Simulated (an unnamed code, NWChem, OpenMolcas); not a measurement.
**Errors in the atomisation enthalpy at 298 K**

10 molecules; the atomisation enthalpy at 298 K in kJ/mol, computed less measured. Shapes, held fixed at every level: PBE0-D4/def2-TZVP. Flexible molecules stand in one conformer, not always the lowest. Thermal terms are harmonic and unscaled (PBE0-D4/def2-TZVP); the spin-orbit lowering of the free atoms is taken from their spectra. Programs: unnamed code, NWChem 7.3.0, OpenMolcas 26.06. A level may come from different programs for different species; with the same settings they agree closely. Measured values: Active Thermochemical Tables, CRC Handbook of Chemistry and Physics, NIST-JANAF tables.

Levels: A = HF/STO-3G; B = HF/cc-pVDZ; C = MP2/cc-pVDZ; D = CCSD/cc-pVDZ.

```
                            molecule  from tabulated heats     A      B     C     D
         BBr2F (dibromofluoroborane)                  1388  -166   -406   -48  -153
CBr2ClF (dibromochlorofluoromethane)                  1329  -486   -661  -109  -237
       SiCl4 (silicon tetrachloride)                  1598  -342   -530  -169  -279
           C2H3F3 (SMILES CC(F)(F)F)                  3070  -741   -963  -161  -287
             CH6N2 (methylhydrazine)                  2875  -717  -1067  -286  -325
          C2H6S2 (1,2-ethanedithiol)                  3305  -342  -1019  -265  -324
               C3H6O (allyl alcohol)                  3832  -640  -1145  -256  -349
                     C4H6 (2-butyne)                  4030  -417  -1111  -245  -358
           C3H8O2 (dimethoxymethane)                  4742  -741  -1473  -321  -427
           C4H8O (ethyl vinyl ether)                  5002  -655  -1452  -322  -438
```

(1) Sum up the errors.

Results:

(1) 
```csv
level,kind,mean error,mean absolute error,worst case
HF/STO-3G,Hartree–Fock,-524.7,524.7,C2H3F3
HF/cc-pVDZ,Hartree–Fock,-982.7,982.7,C3H8O2
MP2/cc-pVDZ,perturbation theory,-218.2,218.2,C4H8O
CCSD/cc-pVDZ,coupled cluster or CI,-317.7,317.7,C4H8O
```

On this set MP2/cc-pVDZ has the smallest mean absolute error and HF/cc-pVDZ the largest. HF/STO-3G is too low in 10 of 10; HF/cc-pVDZ is too low in 10 of 10; MP2/cc-pVDZ is too low in 10 of 10; CCSD/cc-pVDZ is too low in 10 of 10. The heats of C2H3F3 come from older tables and can be uncertain by 10 kJ/mol or more. The molecules' own spin-orbit binding is left out, so errors for heavy halides read too negative. The tabulated value of BBr2F is in doubt (older tables, estimates, or at odds with other calculations) and kept here. Over the 9 molecules whose values aren't doubted the mean absolute errors are A 564.6; B 1046.8; C 237.1; D 336.0. For HF/cc-pVDZ and CCSD/cc-pVDZ the error grows with the size of the molecule. Hartree–Fock lacks correlation and underbinds. Rows in very small basis sets show the basis more than the method. Correlated wave functions converge slowly with the basis. CCSD also lacks the triples, which bind further. Relativity is left out for Br. Outer-core shells of Br are correlated in most correlated rows, in sets that cover them unevenly. The set is small.

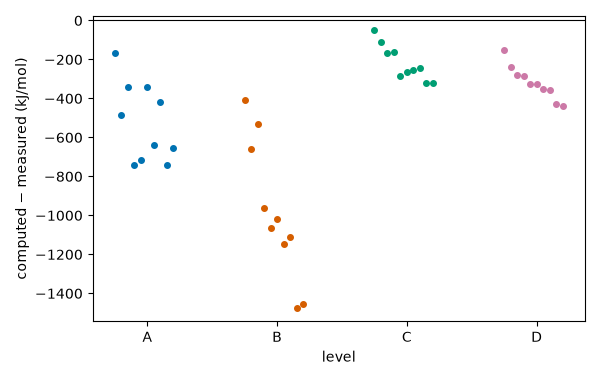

Errors of each level, one point a molecule.

Cost: PBE0-D4/def2-TZVP vibrational analysis in the unnamed code (8 runs, 4 to 13 atoms), 14 s to 2.7 min each on 2 to 4 threads. Some hosts were shared, and the unnamed code was a development build.
